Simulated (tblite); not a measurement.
Saddle-point search of CH₆B₄F₂S

CH₆B₄F₂S, computed with GFN2-xTB saddle search (eigenvector following) and harmonic vibrations, gas phase (tblite 0.8.0).

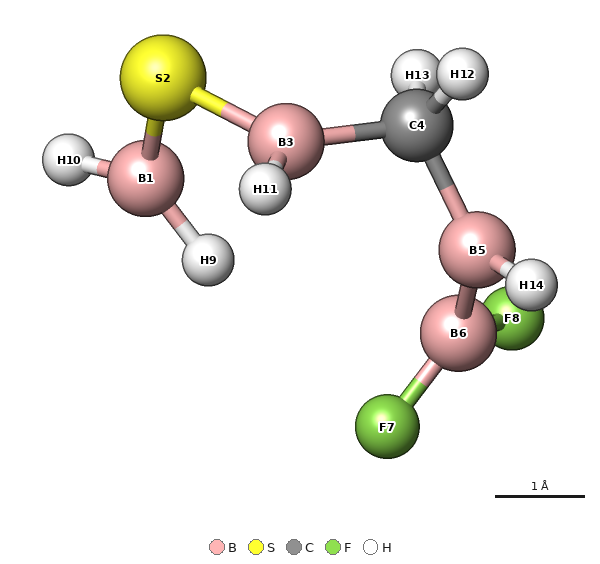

Figure 1. The starting structure (ball-and-stick view, seen at a tilt; atoms are numbered from 1 in the order of the input). Bond lengths as drawn: B–B 1.67 Å, B–C 1.57 to 1.58 Å, B–F 1.33 Å, B–H 1.17 Å, B–S 1.75 to 1.82 Å and C–H 1.09 Å.

Input file
```
{"job": {"xc": "GFN2-xTB", "basis": "xTB", "kind": "saddle"}, "charge": 0, "multiplicity": 1}
B      2.052594     1.245431     0.616523
S      2.234529    -0.433587     1.083243
B      0.514999    -1.024785     1.049701
C     -0.182002    -1.373523    -0.322544
B     -1.523088    -0.561471    -0.454342
B     -1.549186     1.019189    -1.005842
F     -1.699836     2.062610    -0.197363
F     -1.451828     1.405541    -2.270732
H      1.002525     1.686918     0.357423
H      3.027075     1.886316     0.592382
H     -0.021692    -1.197780     2.073959
H     -0.400088    -2.443668    -0.285917
H      0.502474    -1.185176    -1.150437
H     -2.506477    -1.086017    -0.086054
```

The first line tells a small driver script what to run in tblite; the rest is the geometry in Å.

Command:
```bash
OMP_NUM_THREADS=1 python <driver script> task.json out
```

What the program printed
```
step      E/eV     max force
  0    -624.32531   0.1038
  1    -624.32470   0.0769
  2    -624.32199   0.1303
  3    -624.31900   0.2160
  4    -624.31710   0.2641
  5    -624.31459   0.2111
  6    -624.31837   0.1104
  7    -624.32055   0.1337
  8    -624.32129   0.2193
  9    -624.32641   0.1228
 10    -624.32922   0.2024
 11    -624.33430   0.1078
 12    -624.33689   0.2839
 13    -624.33643   0.0590
 14    -624.33833   0.0934
 15    -624.34037   0.0693
 16    -624.34265   0.1015
 17    -624.34530   0.0934
 18    -624.34813   0.0906
 19    -624.35051   0.1078
 20    -624.35215   0.1120
 21    -624.35438   0.1322
 22    -624.35608   0.1716
 23    -624.35496   0.1848
 24    -624.35653   0.2719
 25    -624.35697   0.0483
 26    -624.35753   0.1440
 27    -624.35744   0.0210
 28    -624.35784   0.0700
 29    -624.35766   0.0206
 30    -624.35793   0.0200
 31    -624.35814   0.0326
 32    -624.35822   0.0269
 33    -624.35825   0.0046
 34    -624.35811   0.0612
 35    -624.35825   0.0057
 36    -624.35826   0.0000
lowest wavenumbers (cm-1): -67.1 26.9 39.6 81.6 132.6 158.1
```

Trajectory as extended XYZ (Å, eV, eV/Å), 12 frames, from step=0 to step=36
```
14
Properties=species:S:1:pos:R:3:forces:R:3 step=0 energy=-624.32531
B     2.0526    1.2454    0.6165    0.0020  -0.0270  -0.0890
S     2.2345   -0.4336    1.0832    0.0010   0.0370   0.0970
B     0.5150   -1.0248    1.0497   -0.0060  -0.0030  -0.0220
C    -0.1820   -1.3735   -0.3225   -0.0150   0.0590  -0.0020
B    -1.5231   -0.5615   -0.4543    0.0170  -0.0200   0.0010
B    -1.5492    1.0192   -1.0058   -0.0250   0.0070  -0.0130
F    -1.6998    2.0626   -0.1974    0.0140   0.0040   0.0070
F    -1.4518    1.4055   -2.2707    0.0010  -0.0050  -0.0190
H     1.0025    1.6869    0.3574   -0.0070  -0.0050  -0.0040
H     3.0271    1.8863    0.5924   -0.0130  -0.0130   0.0190
H    -0.0217   -1.1978    2.0740    0.0230  -0.0720   0.0000
H    -0.4001   -2.4437   -0.2859    0.0150   0.0190   0.0010
H     0.5025   -1.1852   -1.1504   -0.0170  -0.0020   0.0050
H    -2.5065   -1.0860   -0.0861    0.0100   0.0200   0.0170
14
Properties=species:S:1:pos:R:3:forces:R:3 step=3 energy=-624.31900
B     2.0395    1.2759    0.7214   -0.0790  -0.1180  -0.0020
S     2.2843   -0.4514    0.9518   -0.0760   0.2020  -0.0080
B     0.5654   -1.0534    0.9942   -0.0030  -0.0110   0.0010
C    -0.2058   -1.3815   -0.3429    0.0040   0.0050   0.0010
B    -1.5270   -0.5311   -0.4226   -0.0360  -0.0120   0.0230
B    -1.5532    1.0028   -1.0993   -0.0120  -0.0030   0.0240
F    -1.6091    2.1091   -0.3659    0.0150  -0.0010  -0.0050
F    -1.5350    1.2895   -2.3937   -0.0080  -0.0190  -0.0130
H     0.9622    1.7372    0.6484    0.1260  -0.0940  -0.0070
H     3.0068    1.9261    0.6752   -0.0190  -0.0070   0.0040
H     0.0872   -1.2583    2.0422    0.0080  -0.0290  -0.0170
H    -0.4653   -2.4417   -0.2745    0.0150   0.0310  -0.0080
H     0.4417   -1.2345   -1.2083   -0.0190   0.0110   0.0330
H    -2.4917   -0.9887    0.0739    0.0840   0.0450  -0.0260
14
Properties=species:S:1:pos:R:3:forces:R:3 step=6 energy=-624.31837
B     2.0929    1.2640    0.7860   -0.0080  -0.0050   0.0010
S     2.2903   -0.4690    0.9471   -0.0130   0.0170   0.0050
B     0.5541   -1.0184    0.9774    0.0070  -0.0060   0.0070
C    -0.1985   -1.3615   -0.3655   -0.0090   0.0100   0.0120
B    -1.5382   -0.5437   -0.4402   -0.0640  -0.0200   0.0350
B    -1.6133    0.9728   -1.1473    0.0020  -0.0210   0.0190
F    -1.5325    2.0856   -0.4266    0.0100   0.0300  -0.0050
F    -1.7594    1.2473   -2.4363   -0.0090  -0.0270   0.0050
H     1.0310    1.7504    0.7395    0.0100  -0.0160  -0.0160
H     3.0771    1.8898    0.7502   -0.0210  -0.0040   0.0010
H     0.0500   -1.1782    2.0203    0.0030  -0.0240   0.0010
H    -0.4311   -2.4267   -0.2882   -0.0010   0.0010  -0.0100
H     0.4507   -1.2090   -1.2265    0.0080   0.0090  -0.0070
H    -2.4732   -1.0035    0.1099    0.0840   0.0550  -0.0460
14
Properties=species:S:1:pos:R:3:forces:R:3 step=9 energy=-624.32641
B     2.0307    1.2838    0.8632   -0.0210  -0.0320   0.0050
S     2.3161   -0.4450    0.8018   -0.0130   0.0670  -0.0160
B     0.6079   -1.0649    0.9239   -0.0170  -0.0100   0.0190
C    -0.2187   -1.3930   -0.3775   -0.0290  -0.0030   0.0180
B    -1.5077   -0.4893   -0.3907   -0.0370  -0.0260   0.0200
B    -1.5667    0.9781   -1.1994   -0.0270  -0.0260  -0.0250
F    -1.4367    2.1458   -0.5829    0.0300   0.0300   0.0210
F    -1.7673    1.1476   -2.5004    0.0000  -0.0370   0.0260
H     0.9480    1.7161    0.9636    0.0230  -0.0280  -0.0030
H     2.9766    1.9641    0.8042   -0.0140  -0.0150   0.0000
H     0.1709   -1.2578    1.9925    0.0080  -0.0070  -0.0220
H    -0.5240   -2.4384   -0.2791    0.0110   0.0370  -0.0010
H     0.3940   -1.2878   -1.2724   -0.0110   0.0110   0.0160
H    -2.4230   -0.8592    0.2532    0.0990   0.0410  -0.0600
14
Properties=species:S:1:pos:R:3:forces:R:3 step=13 energy=-624.33643
B     1.9495    1.2819    0.8841   -0.0110  -0.0090   0.0030
S     2.3214   -0.4252    0.7580   -0.0190   0.0260   0.0030
B     0.6421   -1.1149    0.9134    0.0000  -0.0040   0.0050
C    -0.2191   -1.3926   -0.3755   -0.0040  -0.0040   0.0080
B    -1.4671   -0.4344   -0.3521   -0.0010   0.0010   0.0040
B    -1.5234    0.9906   -1.2298   -0.0010   0.0360  -0.0110
F    -1.2772    2.1861   -0.7047   -0.0030  -0.0450  -0.0380
F    -1.8338    1.0869   -2.5169    0.0040  -0.0010   0.0450
H     0.8497    1.6516    1.0356    0.0260  -0.0170   0.0000
H     2.8570    2.0116    0.8179   -0.0140  -0.0050   0.0040
H     0.2504   -1.3773    1.9845    0.0090   0.0000  -0.0200
H    -0.5741   -2.4218   -0.2865    0.0020   0.0130  -0.0020
H     0.3787   -1.2985   -1.2810   -0.0040   0.0000   0.0050
H    -2.3540   -0.7439    0.3529    0.0160   0.0100  -0.0050
14
Properties=species:S:1:pos:R:3:forces:R:3 step=16 energy=-624.34265
B     1.9251    1.2707    0.9312   -0.0020  -0.0020   0.0010
S     2.3333   -0.4225    0.7546   -0.0040   0.0070   0.0000
B     0.6660   -1.1418    0.9013    0.0000  -0.0030   0.0020
C    -0.2104   -1.3744   -0.3845   -0.0040  -0.0020   0.0050
B    -1.4371   -0.3897   -0.3272   -0.0080   0.0040   0.0050
B    -1.5330    0.9859   -1.2766   -0.0050   0.0620  -0.0390
F    -1.1773    2.1982   -0.8632   -0.0220  -0.0830  -0.0520
F    -1.9877    1.0171   -2.5251    0.0320   0.0080   0.0960
H     0.8175    1.6097    1.0921    0.0000  -0.0040   0.0020
H     2.8155    2.0225    0.8912   -0.0080  -0.0010   0.0020
H     0.2910   -1.4484    1.9660    0.0050  -0.0030  -0.0080
H    -0.5973   -2.3930   -0.3087   -0.0010   0.0060  -0.0010
H     0.3764   -1.2825   -1.2971   -0.0020   0.0000   0.0000
H    -2.2820   -0.6519    0.4459    0.0180   0.0100  -0.0120
14
Properties=species:S:1:pos:R:3:forces:R:3 step=19 energy=-624.35051
B     1.8060    1.2689    0.9603   -0.0060  -0.0280  -0.0020
S     2.3334   -0.3776    0.6736   -0.0400   0.0600   0.0140
B     0.7189   -1.2034    0.8652    0.0010   0.0010   0.0050
C    -0.2212   -1.3894   -0.3803   -0.0180  -0.0010   0.0020
B    -1.3693   -0.3121   -0.2764   -0.0050  -0.0120   0.0220
B    -1.4609    1.0010   -1.3115    0.0100   0.0690   0.0030
F    -0.9937    2.2135   -1.0313   -0.0290  -0.0950  -0.0420
F    -2.0250    0.9691   -2.5132    0.0200   0.0120   0.0460
H     0.6814    1.5106    1.1878    0.0470  -0.0200  -0.0090
H     2.6327    2.0915    0.9280   -0.0240  -0.0200   0.0040
H     0.4211   -1.5875    1.9297    0.0090   0.0050  -0.0200
H    -0.6889   -2.3724   -0.2893    0.0110   0.0210  -0.0010
H     0.3281   -1.3389   -1.3198   -0.0160   0.0020   0.0180
H    -2.1625   -0.4734    0.5771    0.0400   0.0050  -0.0400
14
Properties=species:S:1:pos:R:3:forces:R:3 step=22 energy=-624.35608
B     1.7051    1.2728    0.9951   -0.0030  -0.0270  -0.0040
S     2.3156   -0.3126    0.5676   -0.0350   0.0510   0.0140
B     0.7560   -1.2245    0.8197    0.0030   0.0040   0.0010
C    -0.2429   -1.4151   -0.3773   -0.0090   0.0010  -0.0030
B    -1.3233   -0.2704   -0.2520    0.0010   0.0000   0.0130
B    -1.3885    1.0048   -1.3343    0.0370   0.1120  -0.0150
F    -0.7649    2.1692   -1.1708   -0.0780  -0.1470  -0.0420
F    -2.0760    0.9813   -2.4706    0.0410   0.0240   0.0610
H     0.5837    1.4209    1.3067    0.0390  -0.0120  -0.0070
H     2.4694    2.1528    0.9661   -0.0140  -0.0160   0.0010
H     0.5315   -1.6400    1.8898    0.0030   0.0040  -0.0080
H    -0.7533   -2.3705   -0.2434    0.0080   0.0080   0.0000
H     0.2659   -1.4100   -1.3405   -0.0090   0.0000   0.0130
H    -2.0783   -0.3588    0.6439    0.0160  -0.0030  -0.0260
14
Properties=species:S:1:pos:R:3:forces:R:3 step=26 energy=-624.35753
B     1.6474    1.2725    0.9924    0.0020   0.0030   0.0000
S     2.3073   -0.2880    0.5589    0.0010  -0.0020  -0.0010
B     0.7749   -1.2445    0.8114    0.0010   0.0000   0.0030
C    -0.2452   -1.4173   -0.3700   -0.0020   0.0010   0.0000
B    -1.2948   -0.2449   -0.2350    0.0000   0.0040  -0.0010
B    -1.3535    1.0122   -1.3381    0.0050   0.0850  -0.0570
F    -0.6432    2.1332   -1.2516   -0.0820  -0.1140  -0.0320
F    -2.1213    1.0093   -2.4240    0.0760   0.0240   0.0920
H     0.5213    1.3813    1.2989   -0.0030   0.0010   0.0010
H     2.3831    2.1759    0.9799   -0.0010  -0.0010   0.0000
H     0.5834   -1.6980    1.8722    0.0000   0.0010  -0.0020
H    -0.7745   -2.3607   -0.2296    0.0000  -0.0010   0.0000
H     0.2500   -1.4234   -1.3397    0.0010   0.0000  -0.0010
H    -2.0348   -0.3078    0.6742    0.0010   0.0000  -0.0040
14
Properties=species:S:1:pos:R:3:forces:R:3 step=29 energy=-624.35766
B     1.6525    1.2731    0.9884    0.0030   0.0060   0.0010
S     2.3064   -0.2893    0.5538    0.0090  -0.0070  -0.0040
B     0.7731   -1.2426    0.8114   -0.0010   0.0000   0.0020
C    -0.2477   -1.4189   -0.3687    0.0010   0.0010  -0.0010
B    -1.2994   -0.2484   -0.2358    0.0000   0.0010  -0.0010
B    -1.3533    1.0131   -1.3342    0.0000  -0.0070   0.0110
F    -0.6689    2.1440   -1.2260    0.0140   0.0090   0.0000
F    -2.0915    1.0049   -2.4368   -0.0150  -0.0020  -0.0140
H     0.5285    1.3850    1.2999   -0.0100   0.0020   0.0050
H     2.3900    2.1746    0.9705    0.0020   0.0020   0.0010
H     0.5821   -1.6921    1.8738   -0.0010   0.0000   0.0010
H    -0.7749   -2.3632   -0.2266   -0.0020  -0.0030   0.0000
H     0.2474   -1.4253   -1.3384    0.0020   0.0000  -0.0030
H    -2.0443   -0.3150    0.6688   -0.0020  -0.0010   0.0010
14
Properties=species:S:1:pos:R:3:forces:R:3 step=32 energy=-624.35822
B     1.6326    1.2748    0.9954    0.0000   0.0000   0.0000
S     2.3039   -0.2789    0.5551   -0.0010   0.0010   0.0010
B     0.7783   -1.2463    0.8080    0.0000   0.0000   0.0000
C    -0.2453   -1.4196   -0.3703    0.0000   0.0000   0.0000
B    -1.2893   -0.2421   -0.2328    0.0000   0.0000   0.0000
B    -1.3445    1.0118   -1.3397    0.0020   0.0160  -0.0100
F    -0.5930    2.1045   -1.2879   -0.0160  -0.0210  -0.0050
F    -2.1480    1.0322   -2.3966    0.0130   0.0040   0.0150
H     0.5056    1.3739    1.3036    0.0010   0.0000   0.0000
H     2.3611    2.1839    0.9868   -0.0010  -0.0010   0.0000
H     0.5932   -1.7053    1.8676    0.0000   0.0000  -0.0010
H    -0.7766   -2.3615   -0.2275    0.0000   0.0000   0.0000
H     0.2474   -1.4279   -1.3413    0.0000   0.0000   0.0000
H    -2.0255   -0.2996    0.6795    0.0000   0.0000  -0.0010
14
Properties=species:S:1:pos:R:3:forces:R:3 step=36 energy=-624.35826
B     1.6316    1.2756    0.9969    0.0000   0.0000   0.0000
S     2.3034   -0.2776    0.5557    0.0000   0.0000   0.0000
B     0.7779   -1.2452    0.8079    0.0000   0.0000   0.0000
C    -0.2445   -1.4202   -0.3713    0.0000   0.0000   0.0000
B    -1.2891   -0.2433   -0.2338    0.0000   0.0000   0.0000
B    -1.3442    1.0110   -1.3402    0.0000   0.0000   0.0000
F    -0.5813    2.0955   -1.2972    0.0000   0.0000   0.0000
F    -2.1586    1.0399   -2.3879    0.0000   0.0000   0.0000
H     0.5046    1.3742    1.3051    0.0000   0.0000   0.0000
H     2.3598    2.1849    0.9888    0.0000   0.0000   0.0000
H     0.5916   -1.7031    1.8677    0.0000   0.0000   0.0000
H    -0.7748   -2.3627   -0.2286    0.0000   0.0000   0.0000
H     0.2488   -1.4281   -1.3420    0.0000   0.0000   0.0000
H    -2.0251   -0.3011    0.6787    0.0000   0.0000   0.0000
```

Results in brief

- outcome: converged
- total energy: −624.3583 eV
- point group: C1
- hardware: 1 CPU thread, shared host
- wall time: 6 s
- peak memory: 0.2 GiB

Hardware used: one thread of Intel Xeon Platinum 8581C. The machine was shared with other jobs.
